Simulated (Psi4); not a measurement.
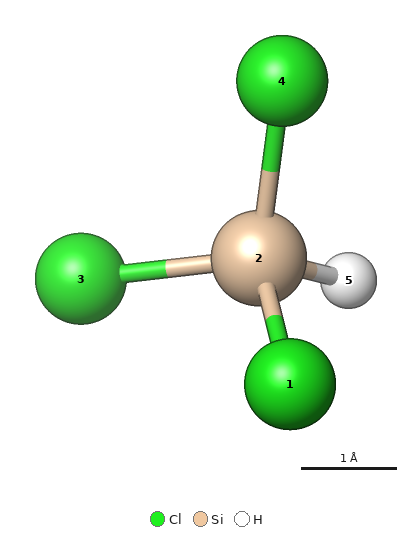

Fig. 1: The input geometry (ball-and-stick view, seen at a tilt; atoms are numbered from 1 in the order of the input). Bond lengths as drawn: Cl–Si 2.01 Å and H–Si 1.45 Å.

# Run report: SiHCl₃, single-point calculation

- system: SiHCl₃, SMILES Cl[SiH](Cl)Cl
- method: CCSD/cc-pVDZ, RHF (Psi4 1.11)

The geometry comes from this level: GFN2-xTB.

Input file (job.inp)
```
memory 1600 MB

molecule mol {
  Cl     1.673560    -0.567090     0.885730
  Si    -0.079730    -0.011930     0.073790
  Cl     0.015610     1.916920    -0.485430
  Cl    -0.473560    -1.160600    -1.528280
  H     -1.135880    -0.177300     1.054190
  symmetry c1
}

set basis cc-pVDZ
set scf_type pk
set num_frozen_docc 20
set diis_max_vecs 4

result, w = energy('ccsd', return_wfn=True)
```

Launched with:
```bash
psi4 -n 1 job.inp job.out
```

What the program printed
```
Psi4 1.11 release

   => Loading Basis Set <=

    Name: CC-PVDZ
    Role: ORBITAL
    Keyword: BASIS

         ---------------------------------------------------------
                                   SCF
                              RHF Reference
                        1 Threads,   1525 MiB Core
         ---------------------------------------------------------

  ==> Geometry <==

    Molecular point group: c1
    Full point group: C1

    Geometry (in Angstrom), charge = 0, multiplicity = 1:

       Center              X                  Y                   Z               Mass
    ------------   -----------------  -----------------  -----------------  -----------------
         CL           1.381284732309    -0.612684474346     1.156974713892    34.968852682000
         SI          -0.372005267691    -0.057524474346     0.345034713892    27.976926534650
         CL          -0.276665267691     1.871325525654    -0.214185286108    34.968852682000
         CL          -0.765835267691    -1.206194474346    -1.257035286108    34.968852682000
         H           -1.428155267691    -0.222894474346     1.325434713892     1.007825032230

  Running in c1 symmetry.

  Rotational constants: A =      0.08331  B =      0.08323  C =      0.04465 [cm^-1]
  Rotational constants: A =   2497.60899  B =   2495.07634  C =   1338.71119 [MHz]
  Nuclear repulsion =  342.179792716687643

  Charge       = 0
  Multiplicity = 1
  Electrons    = 66
  Nalpha       = 33
  Nbeta        = 33

  ==> Algorithm <==

  SCF Algorithm Type is PK.
  DIIS enabled.
  MOM disabled.
  Fractional occupation disabled.
  Guess Type is SAD.
  Energy threshold   = 1.00e-08
  Density threshold  = 1.00e-08
  Integral threshold = 1.00e-12

  ==> Primary Basis <==

  Basis Set: CC-PVDZ
    Blend: CC-PVDZ
    Number of shells: 35
    Number of basis functions: 77
    Number of Cartesian functions: 81
    Spherical Harmonics?: true
    Max angular momentum: 2

  ==> Integral Setup <==

  Using in-core PK algorithm.
   Calculation information:
      Number of atoms:                   5
      Number of AO shells:              35
      Number of primitives:            205
      Number of atomic orbitals:        81
      Number of basis functions:        77

      Integral cutoff                 1.00e-12
      Number of threads:                 1

  Performing in-core PK
  Using 9021012 doubles for integral storage.
  We computed 190219 shell quartets total.
  Whereas there are 198765 unique shell quartets.

  ==> DiskJK: Disk-Based J/K Matrices <==

    J tasked:                  Yes
    K tasked:                  Yes
    wK tasked:                  No
    Memory [MiB]:             1144
    Schwarz Cutoff:          1E-12

  Minimum eigenvalue in the overlap matrix is 1.1532186974E-02.
  Reciprocal condition number of the overlap matrix is 3.1917600812E-03.
    Using symmetric orthogonalization.

  ==> Pre-Iterations <==

  SCF Guess: Superposition of Atomic Densities via on-the-fly atomic UHF (no occupation information).

   -------------------------
    Irrep   Nso     Nmo
   -------------------------
     A         77      77
   -------------------------
    Total      77      77
   -------------------------

  ==> Iterations <==

                        Total Energy        Delta E     RMS |[F,P]|

   @RHF iter SAD: -1668.17310160402235   -1.66817e+03   0.00000e+00
   @RHF iter   1: -1668.14110396593219    3.19976e-02   2.84979e-03 ADIIS/DIIS
   @RHF iter   2: -1668.16839854538080   -2.72946e-02   1.29207e-03 ADIIS/DIIS
   @RHF iter   3: -1668.17456880994087   -6.17026e-03   2.47164e-04 ADIIS/DIIS
   @RHF iter   4: -1668.17497166203793   -4.02852e-04   5.32949e-05 DIIS
   @RHF iter   5: -1668.17499347901844   -2.18170e-05   1.41474e-05 DIIS
   @RHF iter   6: -1668.17499521508284   -1.73606e-06   4.20182e-06 DIIS
   @RHF iter   7: -1668.17499539137725   -1.76294e-07   8.51923e-07 DIIS
   @RHF iter   8: -1668.17499539592700   -4.54975e-09   3.28685e-07 DIIS
   @RHF iter   9: -1668.17499539635628   -4.29281e-10   9.03715e-08 DIIS
   @RHF iter  10: -1668.17499539641358   -5.72982e-11   1.93562e-08 DIIS
   @RHF iter  11: -1668.17499539641540   -1.81899e-12   6.42541e-09 DIIS
  Energy and wave function converged.

  ==> Post-Iterations <==

    Orbital Energies [Eh]
    ---------------------

    Doubly Occupied:

       1A   -104.848588     2A   -104.848500     3A   -104.848482
       4A    -68.914883     5A    -10.578752     6A    -10.578676
       7A    -10.578656     8A     -8.045844     9A     -8.045769
      10A     -8.045749    11A     -8.043057    12A     -8.043048
      13A     -8.042980    14A     -8.042972    15A     -8.042961
      16A     -8.042953    17A     -6.255076    18A     -4.362094
      19A     -4.362092    20A     -4.360063    21A     -1.162678
      22A     -1.115654    23A     -1.115598    24A     -0.733972
      25A     -0.593393    26A     -0.585255    27A     -0.585200
      28A     -0.509718    29A     -0.509687    30A     -0.482289
      31A     -0.482231    32A     -0.474370    33A     -0.465977

    Virtual:

      34A      0.156985    35A      0.157085    36A      0.160607
      37A      0.207527    38A      0.357852    39A      0.393767
      40A      0.393809    41A      0.398038    42A      0.455902
      43A      0.455909    44A      0.524804    45A      0.524845
      46A      0.529222    47A      0.700451    48A      0.719914
      49A      0.719964    50A      0.789019    51A      0.789104
      52A      0.805651    53A      0.839327    54A      0.902662
      55A      0.902697    56A      0.912548    57A      0.949683
      58A      0.956950    59A      0.956987    60A      0.978859
      61A      0.978968    62A      0.988754    63A      1.019742
      64A      1.019944    65A      1.088742    66A      1.088888
      67A      1.103437    68A      1.108964    69A      1.247405
      70A      1.262623    71A      1.262817    72A      1.532350
      73A      1.532433    74A      1.565549    75A      1.762642
      76A      1.762662    77A      2.210354

    Final Occupation by Irrep:
              A
    DOCC [    33 ]
    NA   [    33 ]
    NB   [    33 ]

  @RHF Final Energy: -1668.17499539641540

   => Energetics <=

    Nuclear Repulsion Energy =            342.1797927166876434
    One-Electron Energy =               -2989.2151454187956006
    Two-Electron Energy =                 978.8603573056925597
    Total Energy =                      -1668.1749953964153974

Computation Completed

Properties will be evaluated at   0.000000,   0.000000,   0.000000 [a0]

Properties computed using the SCF density matrix

 Multipole Moments:

 ------------------------------------------------------------------------------------
     Multipole            Electronic (a.u.)      Nuclear  (a.u.)        Total (a.u.)
 ------------------------------------------------------------------------------------

 L = 1.  Multiply by 2.5417464519 to convert [e a0] to [Debye]
 Dipole X            :          1.3565413           -1.6570964           -0.3005552
 Dipole Y            :          0.2125811           -0.2582222           -0.0456412
 Dipole Z            :         -1.2595057            1.5377478            0.2782422
 Magnitude           :                                                    0.4121107

 ------------------------------------------------------------------------------------

	total time  =         14 seconds =       0.23 minutes
 MINTS: Wrapper to libmints.

   Calculation information:
      Number of threads:                 1
      Number of atoms:                   5
      Number of AO shells:              35
      Number of SO shells:              35
      Number of primitives:            205
      Number of atomic orbitals:        81
      Number of basis functions:        77

      Number of irreps:                  1
      Integral cutoff                 1.00e-12
      Number of functions per irrep: [  77 ]

 OEINTS: Overlap, kinetic, potential, dipole, and quadrupole integrals
         stored in file 35.

      Computing two-electron integrals...done
      Computed 4292678 non-zero two-electron integrals.
        Stored in file 33.

	Wfn Parameters:
	--------------------
	Wavefunction         = CCSD
	Number of irreps     = 1
	Number of MOs        = 77
	Number of active MOs = 57
	AO-Basis             = NONE
	Semicanonical        = false
	Reference            = RHF
	Print Level          = 1

	IRREP	# MOs	# FZDC	# DOCC	# SOCC	# VIRT	# FZVR
	-----	-----	------	------	------	------	------
	 A	   77	    20	    13	    0	    44	    0
	Transforming integrals...
	IWL integrals will be deleted.
	(OO|OO)...
	Presorting SO-basis two-electron integrals.
	Sorting File: SO Ints (nn|nn) nbuckets = 1
	Constructing frozen core operators
	Starting first half-transformation.
	Sorting half-transformed integrals.
	First half integral transformation complete.
	Starting second half-transformation.
	Two-electron integral transformation complete.
	(OO|OV)...
	Starting second half-transformation.
	Two-electron integral transformation complete.
	(OO|VV)...
	Starting second half-transformation.
	Two-electron integral transformation complete.
	(OV|OO)...
	Starting first half-transformation.
	Sorting half-transformed integrals.
	First half integral transformation complete.
	Starting second half-transformation.
	Two-electron integral transformation complete.
	(OV|OV)...
	Starting second half-transformation.
	Two-electron integral transformation complete.
	(OV|VV)...
	Starting second half-transformation.
	Two-electron integral transformation complete.
	(VV|OO)...
	Starting first half-transformation.
	Sorting half-transformed integrals.
	First half integral transformation complete.
	Starting second half-transformation.
	Two-electron integral transformation complete.
	(VV|OV)...
	Starting second half-transformation.
	Two-electron integral transformation complete.
	(VV|VV)...
	Starting second half-transformation.
	Two-electron integral transformation complete.
	Frozen core energy     =  -1910.40550625039305

	Size of irrep 0 of <ab|cd> integrals:      3.748 (MW) /     29.985 (MB)
	Total:                                     3.748 (MW) /     29.985 (MB)

	Size of irrep 0 of <ia|bc> integrals:      1.107 (MW) /      8.859 (MB)
	Total:                                     1.107 (MW) /      8.859 (MB)

	Size of irrep 0 of tijab amplitudes:       0.327 (MW) /      2.617 (MB)
	Total:                                     0.327 (MW) /      2.617 (MB)

	Nuclear Rep. energy          =    342.17979271668764
	SCF energy                   =  -1668.17499539641540
	One-electron energy          =   -182.26651876293465
	Two-electron energy          =     82.31723690022994
	Reference energy             =  -1668.17499539641017

	total time  =          1 seconds =       0.02 minutes
            **************************
            *                        *
            *        CCENERGY        *
            *                        *
            **************************

    Nuclear Rep. energy (wfn)     =  342.179792716687643
    SCF energy          (wfn)     = -1668.174995396415397
    Reference energy    (file100) = -1668.174995396410168

    Input parameters:
    -----------------
    Wave function   =     CCSD
    Reference wfn   =     RHF
    Brueckner       =     No
    Memory (Mbytes) =     1600.0
    Maxiter         =     50
    R_Convergence   =     1.0e-07
    E_Convergence   =     1.0e-06
    Restart         =     Yes
    DIIS            =     Yes
    AO Basis        =     NONE
    ABCD            =     NEW
    Cache Level     =     2
    Cache Type      =     LOW
    Print Level     =     1
    Num. of threads =     1
    # Amps to Print =     10
    Print MP2 Amps? =     No
    Analyze T2 Amps =     No
    Print Pair Ener =     No
    Local CC        =     No
    SCS-MP2         =     False
    SCSN-MP2        =     False
    SCS-CCSD        =     False

MP2 correlation energy -0.4928582694895199
                Solving CC Amplitude Equations
                ------------------------------
  Iter             Energy              RMS        T1Diag      D1Diag    New D1Diag    D2Diag
  ----     ---------------------    ---------   ----------  ----------  ----------   --------
     0        -0.492858269489520    0.000e+00    0.000000    0.000000    0.000000    0.117967
     1        -0.523261012524963    5.971e-02    0.006345    0.016155    0.016155    0.128558
     2        -0.533019765424822    1.746e-02    0.007153    0.017520    0.017520    0.135416
     3        -0.534275252984072    5.940e-03    0.008074    0.020205    0.020205    0.137006
     4        -0.534264303940622    1.264e-03    0.008291    0.020897    0.020897    0.137174
     5        -0.534255640426390    3.685e-04    0.008350    0.021111    0.021111    0.137170
     6        -0.534252112514700    1.108e-04    0.008366    0.021171    0.021171    0.137164
     7        -0.534252063008486    3.396e-05    0.008368    0.021183    0.021183    0.137164
     8        -0.534252389469032    8.759e-06    0.008369    0.021185    0.021185    0.137165
     9        -0.534252303181125    2.506e-06    0.008369    0.021184    0.021184    0.137165
    10        -0.534252283925984    7.269e-07    0.008369    0.021184    0.021184    0.137165
    11        -0.534252301909288    1.787e-07    0.008369    0.021184    0.021184    0.137165
    12        -0.534252308336982    6.095e-08    0.008369    0.021184    0.021184    0.137165

    Iterations converged.

    Largest TIA Amplitudes:
              6   0         0.0143196490
              5   1         0.0142979200
             10   0         0.0122643319
              9   1         0.0122576873
              3   2        -0.0113369131
              4   3        -0.0105716596
              4   2        -0.0101332947
             11   3         0.0084071462
             11   2         0.0062420180
              6  11        -0.0060234434

    Largest TIjAb Amplitudes:
      4   4   3   3        -0.0229310257
     11  11   3   3        -0.0222914081
      3   3   2   2        -0.0182813632
      4   4   2   2        -0.0179896832
      5   5   5   5        -0.0172149450
      6   6   6   6        -0.0172084859
      5   5   1   1        -0.0158999657
      6   6   0   0        -0.0158465855
      4   4   7   7        -0.0157787040
      6   6   2   2        -0.0153493497

    SCF energy       (wfn)                    = -1668.174995396415397
    Reference energy (file100)                = -1668.174995396410168

    Opposite-spin MP2 correlation energy      =   -0.360735795060549
    Same-spin MP2 correlation energy          =   -0.132122474428971
    Singles MP2 correlation energy            =   -0.000000000000000
    MP2 correlation energy                    =   -0.492858269489520
      * MP2 total energy                      = -1668.667853665899656

    Opposite-spin CCSD correlation energy     =   -0.408404955018104
    Same-spin CCSD correlation energy         =   -0.125847353318877
    Singles CCSD correlation energy           =    0.000000000000000
    CCSD correlation energy                   =   -0.534252308336982
      * CCSD total energy                     = -1668.709247704747213

    Psi4 run time: 0:00:34.38
```

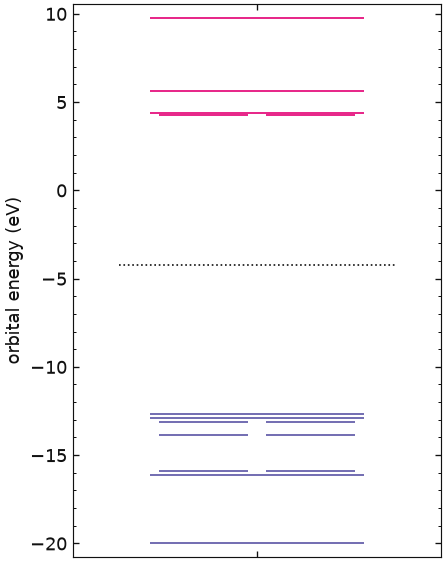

Fig. 2: Orbital energies near the frontier (SCF reference); the dotted line parts filled from empty levels, and levels within 0.02 eV of each other stand side by side. Highest filled −12.68 eV, lowest empty 4.27 eV, 16.95 eV apart.

Key numbers

```tsv
quantity	value
outcome	converged
total energy	−1668.709248 hartree
SCF energy	−1668.174995 hartree
MP2 energy	−1668.667854 hartree
CCSD energy	−1668.709248 hartree
correlation energy	−0.534252 hartree
basis functions	77
T1 diagnostic	0.008
HOMO of the SCF reference	−12.68 eV
LUMO of the SCF reference	4.27 eV
hardware	1 thread of Intel Xeon (Sapphire Rapids), 16 GiB of memory available, shared host
wall time	35 s
peak memory	0.4 GiB
```
